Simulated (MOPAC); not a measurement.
**CH5BGaN: frequency calculation (part 1 of 2)**

The run: frequency calculation of CH5BGaN. Method and program: PM6-DH+, closed shell, dispersion DH+ (MOPAC 23.2.5).

The geometry was optimised with PM6-DH+.

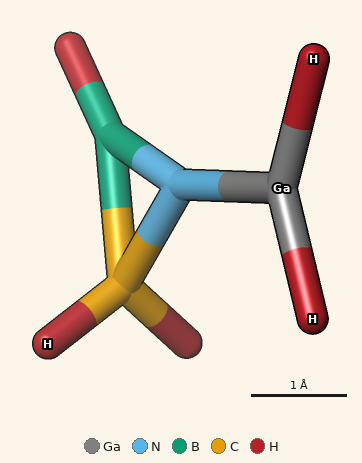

*The structure (stick view, seen at a tilt). Sticks mark near contacts.*

## Results in brief

```json
{"quantity": "outcome", "value": "converged"}
{"quantity": "heat of formation", "value": "35.27 kcal/mol"}
{"quantity": "basis functions", "value": "21"}
{"quantity": "zero-point energy", "value": "0.058399 hartree"}
{"quantity": "wavenumbers, lowest and highest", "value": "204 and 2987 cm⁻¹"}
{"quantity": "hardware", "value": "1 thread of Intel Xeon (Granite Rapids), 192 GiB of memory available, shared host"}
{"quantity": "peak memory", "value": "0.086 GiB"}
```

MOPAC's energies along a path are heats of formation.

## The input (job.mop)
```
CHARGE=0 FORCE THERMO(200,600,200) PM6-DH+ AUX(PRECISION=6) T=10M THREADS=1
CH5BGaN charge 0

Ga    -0.683278 1     1.476873 1    -0.866737 1
N      0.199378 1     0.013679 1    -0.180749 1
B      1.168704 1    -0.976142 1    -0.048245 1
C     -0.059820 1    -0.908646 1     0.968719 1
H      0.003653 1     2.055567 1    -2.049668 1
H     -1.922481 1     1.825723 1    -0.126164 1
H      2.153509 1    -1.484578 1    -0.410826 1
H     -0.915265 1    -1.578192 1     0.907172 1
H      0.029244 1    -0.509659 1     1.977175 1
```

Launched with:
```bash
mopac job.mop
```

## What the program printed
```
MOPAC v23.2.5
PM6-DH+ CALCULATION RESULTS

 *  PM6-DH+    - CORRECT DISPERSION AND HYDROGEN BOND TERMS USING PM6-DH+
 *
 *
 *
 *                 CHARGE ON SYSTEM = 0
 *
 *
 *
 *  FORCE      - FORCE CALCULATION SPECIFIED
 *  THREADS=1  - MULTI-THREADING NOT USED
 *  AUX        - OUTPUT AUXILIARY INFORMATION
 *  THERMO     - THERMODYNAMIC QUANTITIES TO BE CALCULATED
CHARGE=0 FORCE THERMO(200,600,200) PM6-DH+ AUX(PRECISION=6) T=10M THREADS=1
 CH5BGaN charge 0

   ATOM   CHEMICAL          X               Y               Z
  NUMBER   SYMBOL      (ANGSTROMS)     (ANGSTROMS)     (ANGSTROMS)

     1      Ga         -0.68327800  *   1.47687300  *  -0.86673700  *
     2       N          0.19937800  *   0.01367900  *  -0.18074900  *
     3       B          1.16870400  *  -0.97614200  *  -0.04824500  *
     4       C         -0.05982000  *  -0.90864600  *   0.96871900  *
     5       H          0.00365300  *   2.05556700  *  -2.04966800  *
     6       H         -1.92248100  *   1.82572300  *  -0.12616400  *
     7       H          2.15350900  *  -1.48457800  *  -0.41082600  *
     8       H         -0.91526500  *  -1.57819200  *   0.90717200  *
     9       H          0.02924400  *  -0.50965900  *   1.97717500  *

          CARTESIAN COORDINATES

    NO.       ATOM           X           Y           Z

     1        Ga         -0.6833      1.4769     -0.8667
     2         N          0.1994      0.0137     -0.1807
     3         B          1.1687     -0.9761     -0.0482
     4         C         -0.0598     -0.9086      0.9687
     5         H          0.0037      2.0556     -2.0497
     6         H         -1.9225      1.8257     -0.1262
     7         H          2.1535     -1.4846     -0.4108
     8         H         -0.9153     -1.5782      0.9072
     9         H          0.0292     -0.5097      1.9772

 "Third-Generation Hydrogen-Bonding Corrections for Semiempirical QM Methods and Force Fields"

           Empirical Formula: C H5 N Ga B  =     9 atoms

      MOLECULAR POINT GROUP   :   Cs

      RHF CALCULATION, NO. OF DOUBLY OCCUPIED LEVELS = 10

          *********************************************
          *                                           *
          *                 WARNING                   *
          *                                           *
          *********************************************

          Dispersion parameters missing for Gallium

          *********************************************
          *                                           *
          *              END OF WARNING               *
          *                                           *
          *********************************************

          HEAT OF FORMATION =      35.274961 KCALS/MOLE

          CARTESIAN COORDINATE DERIVATIVES

   NUMBER  ATOM         X            Y            Z

     1      Ga      0.002586    -0.018718     0.019152
     2       N      0.006982     0.004680     0.031362
     3       B      0.025045    -0.011906     0.007865
     4       C     -0.007302     0.008086    -0.053846
     5       H     -0.006232     0.014998    -0.009788
     6       H     -0.008585    -0.009219    -0.020814
     7       H     -0.007919    -0.007912    -0.018704
     8       H     -0.005707     0.024030     0.025685
     9       H      0.001132    -0.004039     0.019088

 DIPOLE           X         Y         Z       TOTAL
 POINT-CHG.    -0.583     0.830     0.000     1.015
 HYBRID         0.032    -0.590    -0.001     0.590
 SUM           -0.552     0.241    -0.001     0.602

          GRADIENT NORM =   0.09330

          MOLECULAR WEIGHT =  111.60

          ROTATIONAL CONSTANTS IN CM(-1)

          A =    0.61679139   B =    0.08623741   C =    0.07676287

           PRINCIPAL MOMENTS OF INERTIA IN UNITS OF 10**(-40)*GRAM-CM**2

          A =       45.3845   B =      324.6010   C =      364.6653

          ORIENTATION OF MOLECULE IN FORCE CALCULATION

    NO.       ATOM         X         Y         Z

     1         Ga      -0.9235    0.0860    0.0007
     2          N       0.9178    0.0860    0.0007
     3          B       2.2184    0.5815    0.0007
     4          C       1.9547   -0.9928   -0.0049
     5          H      -1.4948    1.4571    0.0074
     6          H      -1.5188   -1.2746   -0.0066
     7          H       2.9594    1.4819    0.0026
     8          H       2.0538   -1.6053   -0.8987
     9          H       2.0561   -1.6120    0.8842

    FIRST DERIVATIVES WILL BE USED IN THE CALCULATION OF SECOND DERIVATIVES

          ESTIMATED TIME TO COMPLETE CALCULATION =        0.00 SECONDS

    FOR POINT-GROUP Cs   THERE ARE   2 UNIQUE SYMMETRY FUNCTIONS.

 STEP:   1 TIME =     0.00 SECS, INTEGRAL =      0.00 TIME LEFT:    600.00
 STEP:   2 TIME =     0.00 SECS, INTEGRAL =      0.00 TIME LEFT:    600.00
 STEP:   3 TIME =     0.00 SECS, INTEGRAL =      0.01 TIME LEFT:    599.99
 STEP:   4 TIME =     0.00 SECS, INTEGRAL =      0.01 TIME LEFT:    599.99
 STEP:   5 TIME =     0.00 SECS, INTEGRAL =      0.01 TIME LEFT:    599.99
 STEP:   6 TIME =     0.00 SECS, INTEGRAL =      0.01 TIME LEFT:    599.99
 STEP:   7 TIME =     0.00 SECS, INTEGRAL =      0.02 TIME LEFT:    599.98
 STEP:   8 TIME =     0.00 SECS, INTEGRAL =      0.02 TIME LEFT:    599.98
 STEP:   9 TIME =     0.00 SECS, INTEGRAL =      0.02 TIME LEFT:    599.98
 STEP:  10 TIME =     0.00 SECS, INTEGRAL =      0.02 TIME LEFT:    599.98
 STEP:  11 TIME =     0.00 SECS, INTEGRAL =      0.02 TIME LEFT:    599.98
 STEP:  12 TIME =     0.00 SECS, INTEGRAL =      0.02 TIME LEFT:    599.98
 STEP:  13 TIME =     0.00 SECS, INTEGRAL =      0.03 TIME LEFT:    599.97
 STEP:  14 TIME =     0.00 SECS, INTEGRAL =      0.03 TIME LEFT:    599.97
 STEP:  15 TIME =     0.00 SECS, INTEGRAL =      0.03 TIME LEFT:    599.97
 STEP:  16 TIME =     0.00 SECS, INTEGRAL =      0.03 TIME LEFT:    599.97
 STEP:  17 TIME =     0.00 SECS, INTEGRAL =      0.03 TIME LEFT:    599.97
 STEP:  18 TIME =     0.00 SECS, INTEGRAL =      0.04 TIME LEFT:    599.96
 STEP:  19 TIME =     0.00 SECS, INTEGRAL =      0.04 TIME LEFT:    599.96
 STEP:  20 TIME =     0.00 SECS, INTEGRAL =      0.04 TIME LEFT:    599.96
 STEP:  21 TIME =     0.00 SECS, INTEGRAL =      0.04 TIME LEFT:    599.96
 STEP:  22 TIME =     0.00 SECS, INTEGRAL =      0.04 TIME LEFT:    599.96
 STEP:  23 TIME =     0.00 SECS, INTEGRAL =      0.04 TIME LEFT:    599.96
 STEP:  24 TIME =     0.00 SECS, INTEGRAL =      0.05 TIME LEFT:    599.95
 STEP:  25                       INTEGRAL =      0.05 TIME LEFT:    599.95
 STEP:  26                       INTEGRAL =      0.05 TIME LEFT:    599.95
 STEP:  27                       INTEGRAL =      0.05 TIME LEFT:    599.95

(To convert to Hartree/Bohr^2, multiply by (10^(-21) x N x a0^2)/(4.184 x 627.51) =  0.0642)

           FORCE MATRIX IN MILLIDYNES/ANGSTROM

                 Ga  1       N  2       B  3       C  4       H  5       H  6
 ------------------------------------------------------------------------------
    Ga    1   7.907747
     N    2   2.886165  11.540866
     B    3   0.710315   6.036989  13.383937
     C    4   0.271660   4.560370   3.923544  11.365560
     H    5   3.239522   0.204442   0.044995   0.061731   3.405997
     H    6   3.241630   0.243738   0.056747   0.034423   0.181960   3.406306
     H    7   0.032946   0.288569   4.627035   0.177396   0.005290   0.011308
     H    8   0.063313   0.619438   0.346179   3.494036   0.014717   0.006791
     H    9   0.063167   0.619099   0.345505   3.494040   0.014616   0.006738

                  H  7       H  8       H  9
 ------------------------------------------
     H    7   4.829128
     H    8   0.021021   4.244820
     H    9   0.020855   0.450955   4.244820

          HEAT OF FORMATION =      35.274961 KCALS/MOLE

          ZERO POINT ENERGY      36.646 KCAL/MOL

           NORMAL COORDINATE ANALYSIS (Total motion = 1 Angstrom)

   Root No.       1         2         3         4         5         6         7         8

                 1 A"      1 A'      2 A"      2 A'      3 A'      3 A"      4 A"      4 A'

                 203.7     244.3     252.3     484.0     563.3     638.5     667.7     777.0

           1   -0.0000    0.0086    0.0000    0.0547   -0.0065    0.0000   -0.0000    0.0084
           2    0.0000   -0.0135   -0.0000   -0.0042   -0.0151   -0.0000    0.0000    0.0003
           3   -0.0109   -0.0001    0.0039   -0.0000   -0.0001    0.0045   -0.0116    0.0000
           4    0.0001    0.0052   -0.0000   -0.0683    0.0117   -0.0000    0.0000   -0.0361
           5   -0.0005    0.0944    0.0003   -0.0224    0.0353    0.0000   -0.0000   -0.0116
           6    0.1321    0.0004   -0.0603   -0.0001    0.0001   -0.0081    0.0118   -0.0000
           7   -0.0000    0.0496    0.0000   -0.1130    0.0381   -0.0000   -0.0000   -0.0531
           8    0.0003   -0.0189    0.0000    0.0393    0.0027    0.0000    0.0000    0.0104
           9   -0.0635   -0.0001   -0.0063    0.0002    0.0000   -0.0074   -0.0092    0.0001
          10   -0.0000   -0.0889    0.0000   -0.1021   -0.0130   -0.0000   -0.0000    0.0181
          11    0.0000    0.0053   -0.0002   -0.0005    0.0205    0.0001    0.0000    0.0261
          12   -0.0080    0.0000    0.0392    0.0001    0.0001   -0.0205   -0.0073    0.0001
          13    0.0001   -0.1305    0.0001    0.0985    0.3447   -0.0001    0.0002   -0.1089
          14   -0.0005   -0.0725   -0.0014    0.0194    0.1415    0.0005   -0.0012   -0.0464
          15    0.1380   -0.0002    0.3541   -0.0000    0.0004   -0.1182    0.3110   -0.0001
          16   -0.0001    0.1437   -0.0001   -0.1144   -0.3320   -0.0001    0.0001   -0.1015
          17    0.0009   -0.0739    0.0012    0.0695    0.1388    0.0005   -0.0012    0.0457
          18   -0.2280   -0.0004   -0.3085    0.0004    0.0007   -0.1335    0.3067    0.0002
          19   -0.0001    0.1295    0.0000   -0.1939    0.0789    0.0001    0.0001    0.3718
          20    0.0008   -0.0849    0.0001    0.1044   -0.0305   -0.0009   -0.0005   -0.3456
          21   -0.1972   -0.0003   -0.0276    0.0005   -0.0001    0.2180    0.1355   -0.0015
          22   -0.1099   -0.1407    0.0510   -0.0984   -0.0298   -0.1704   -0.0694    0.0562
          23   -0.0133   -0.0047   -0.0427   -0.0038    0.0152   -0.1576   -0.0676    0.0330
          24   -0.0102    0.0010    0.0746    0.0013    0.0013    0.0782    0.0361    0.0015
          25    0.1099   -0.1407   -0.0510   -0.0984   -0.0298    0.1705    0.0695    0.0562
          26    0.0134   -0.0048    0.0421   -0.0038    0.0152    0.1570    0.0673    0.0330
          27   -0.0102   -0.0011    0.0750   -0.0012   -0.0011    0.0793    0.0365   -0.0014

   Root No.       9        10        11        12        13        14        15        16

                 5 A'      5 A"      6 A'      6 A"      7 A'      8 A'      9 A'     10 A'

                 796.8     799.8     911.8    1017.5    1057.4    1118.7    1316.5    1526.9

           1   -0.0048    0.0000   -0.0096    0.0000    0.0017    0.0006   -0.0003   -0.0045
           2    0.0002   -0.0000    0.0001   -0.0000   -0.0010    0.0014   -0.0001   -0.0001
           3    0.0000    0.0016   -0.0000    0.0007   -0.0000    0.0000    0.0000   -0.0000
           4   -0.0057    0.0000    0.1087    0.0000   -0.0111   -0.0350    0.0163    0.1929
           5   -0.0081   -0.0001   -0.0489   -0.0001    0.0703   -0.0944   -0.0131   -0.0075
           6   -0.0000    0.0227   -0.0002    0.0353    0.0003   -0.0004   -0.0001   -0.0001
           7   -0.0320   -0.0000   -0.0145    0.0000   -0.0704    0.0732   -0.0098   -0.1481
           8    0.0167    0.0004    0.1505   -0.0000   -0.0115   -0.0047   -0.0075   -0.1333
           9    0.0001   -0.0964    0.0006    0.0072    0.0000   -0.0001   -0.0000   -0.0004
          10   -0.0067    0.0000   -0.0393   -0.0000    0.1164    0.0149    0.0204   -0.0413
          11    0.0013   -0.0001   -0.0610    0.0003   -0.0380    0.1147   -0.0314    0.1407
          12   -0.0000    0.0310   -0.0002   -0.0744   -0.0002    0.0005   -0.0001    0.0006
          13    0.3656   -0.0000   -0.0662   -0.0000    0.0162   -0.0135   -0.0051   -0.0198
          14    0.1491    0.0001   -0.0242    0.0001    0.0090   -0.0107   -0.0021   -0.0056
          15    0.0004   -0.0228   -0.0001   -0.0247    0.0001   -0.0001   -0.0000    0.0000
          16    0.3678   -0.0000   -0.0538   -0.0000   -0.0202    0.0368   -0.0040   -0.0220
          17   -0.1576    0.0002    0.0184   -0.0000    0.0106   -0.0171    0.0009    0.0074
          18   -0.0008   -0.0526    0.0002    0.0048   -0.0000   -0.0000    0.0000   -0.0000
          19    0.1014    0.0002    0.1715   -0.0000   -0.0503    0.0444   -0.0042   -0.1901
          20   -0.0954   -0.0015    0.0042    0.0001   -0.0338    0.0227   -0.0143   -0.1771
          21   -0.0004    0.3894   -0.0001   -0.0211   -0.0000   -0.0000   -0.0001   -0.0005
          22   -0.0007    0.1503   -0.1361    0.3135   -0.2700   -0.2924   -0.1648   -0.0288
          23    0.0041    0.1132   -0.1068   -0.2266   -0.1583   -0.0480    0.3294    0.0208
          24    0.0005   -0.0368    0.0208    0.1528    0.0398    0.0510   -0.2623    0.0677
          25   -0.0007   -0.1503   -0.1361   -0.3134   -0.2701   -0.2924   -0.1645   -0.0289
          26    0.0041   -0.1129   -0.1066    0.2254   -0.1580   -0.0475    0.3274    0.0213
          27   -0.0005   -0.0375   -0.0213    0.1549   -0.0409   -0.0510    0.2650   -0.0675

   Root No.      17        18        19        20        21

                11 A'     12 A'      7 A"     13 A'     14 A'

                2397.7    2415.0    2694.8    2762.9    2987.4

           1   -0.0001    0.0053   -0.0000    0.0000    0.0001
           2   -0.0126    0.0000   -0.0000   -0.0000   -0.0000
           3   -0.0000   -0.0000    0.0000   -0.0000    0.0000
           4   -0.0002    0.0002   -0.0000    0.0004    0.0068
           5   -0.0018   -0.0003    0.0000   -0.0035    0.0008
           6   -0.0000    0.0000   -0.0020   -0.0000   -0.0000
           7    0.0003    0.0007   -0.0000    0.0021   -0.0606
           8   -0.0000   -0.0000    0.0000   -0.0011   -0.0706
           9   -0.0000    0.0000   -0.0014    0.0000   -0.0003
          10   -0.0001    0.0001   -0.0000    0.0068   -0.0004
          11    0.0004    0.0003    0.0002   -0.0387    0.0053
          12    0.0000   -0.0000   -0.0578   -0.0002    0.0000
          13   -0.2005   -0.1839   -0.0000   -0.0012    0.0004
          14    0.4506    0.4580   -0.0000   -0.0002   -0.0009
          15    0.0018    0.0020    0.0000    0.0000   -0.0000
          16    0.2070   -0.1934    0.0000    0.0001   -0.0000
          17    0.4438   -0.4578   -0.0000    0.0012    0.0007
          18    0.0017   -0.0018   -0.0002   -0.0000    0.0001
          19   -0.0000    0.0007   -0.0000   -0.0057    0.5594
          20    0.0006    0.0012    0.0000   -0.0028    0.6740
          21   -0.0000    0.0001   -0.0021    0.0000    0.0023
          22   -0.0001   -0.0003   -0.0536   -0.0529   -0.0016
          23   -0.0003    0.0002    0.2847    0.2599    0.0053
          24   -0.0006    0.0005    0.3678    0.3917    0.0066
          25   -0.0001   -0.0003    0.0539   -0.0533   -0.0016
          26   -0.0002    0.0001   -0.2876    0.2629    0.0054
          27    0.0007   -0.0007    0.3655   -0.3896   -0.0064

           MASS-WEIGHTED COORDINATE ANALYSIS (NORMAL COORDINATES)

   Root No.       1         2         3         4         5         6         7         8

                 1 A"      1 A'      2 A"      2 A'      3 A'      3 A"      4 A"      4 A'

                 203.7     244.3     252.3     484.0     563.3     638.5     667.7     777.0

           1   -0.0001    0.1160    0.0001    0.5628   -0.0927    0.0000   -0.0001    0.1165
           2    0.0005   -0.1821   -0.0003   -0.0432   -0.2157   -0.0003    0.0008    0.0038
           3   -0.1379   -0.0007    0.0583   -0.0005   -0.0009    0.0824   -0.1960    0.0000
           4    0.0004    0.0314   -0.0002   -0.3151    0.0751   -0.0000    0.0000   -0.2241
           5   -0.0030    0.5718    0.0017   -0.1033    0.2260    0.0003   -0.0004   -0.0719
           6    0.7515    0.0024   -0.4026   -0.0003    0.0009   -0.0662    0.0893   -0.0002
           7   -0.0002    0.2642    0.0000   -0.4579    0.2145   -0.0000   -0.0000   -0.2897
           8    0.0013   -0.1003    0.0001    0.1592    0.0151    0.0002    0.0002    0.0567
           9   -0.3175   -0.0004   -0.0370    0.0008    0.0001   -0.0535   -0.0611    0.0004
          10   -0.0000   -0.4989    0.0000   -0.4357   -0.0773   -0.0001   -0.0000    0.1040
          11    0.0002    0.0299   -0.0010   -0.0020    0.1218    0.0006    0.0002    0.1498
          12   -0.0420    0.0000    0.2424    0.0003    0.0005   -0.1551   -0.0511    0.0005
          13    0.0001   -0.2120    0.0003    0.1218    0.5927   -0.0001    0.0003   -0.1813
          14   -0.0008   -0.1178   -0.0025    0.0241    0.2433    0.0010   -0.0025   -0.0772
          15    0.2106   -0.0004    0.6343   -0.0000    0.0007   -0.2596    0.6304   -0.0002
          16   -0.0002    0.2335   -0.0002   -0.1415   -0.5709   -0.0001    0.0003   -0.1689
          17    0.0014   -0.1202    0.0022    0.0860    0.2386    0.0012   -0.0025    0.0761
          18   -0.3480   -0.0006   -0.5526    0.0005    0.0012   -0.2933    0.6217    0.0004
          19   -0.0002    0.2105    0.0000   -0.2398    0.1356    0.0002    0.0001    0.6189
          20    0.0012   -0.1379    0.0002    0.1291   -0.0525   -0.0019   -0.0011   -0.5752
          21   -0.3009   -0.0005   -0.0494    0.0006   -0.0002    0.4789    0.2746   -0.0026
          22   -0.1678   -0.2287    0.0914   -0.1217   -0.0512   -0.3743   -0.1407    0.0936
          23   -0.0203   -0.0076   -0.0765   -0.0048    0.0261   -0.3463   -0.1370    0.0549
          24   -0.0156    0.0016    0.1337    0.0016    0.0022    0.1718    0.0731    0.0025
          25    0.1678   -0.2287   -0.0914   -0.1217   -0.0512    0.3745    0.1408    0.0936
          26    0.0204   -0.0078    0.0755   -0.0047    0.0261    0.3450    0.1364    0.0549
          27   -0.0156   -0.0018    0.1344   -0.0015   -0.0019    0.1741    0.0741   -0.0023

   Root No.       9        10        11        12        13        14        15        16

                 5 A'      5 A"      6 A'      6 A"      7 A'      8 A'      9 A'     10 A'

                 796.8     799.8     911.8    1017.5    1057.4    1118.7    1316.5    1526.9
```

Time and hardware: the MOPAC run behind this (9 atoms in its input) needed 0.08 s of wall time on one thread of Intel Xeon 6975P-C (Granite Rapids). The machine was shared with other jobs, which can slow a run.
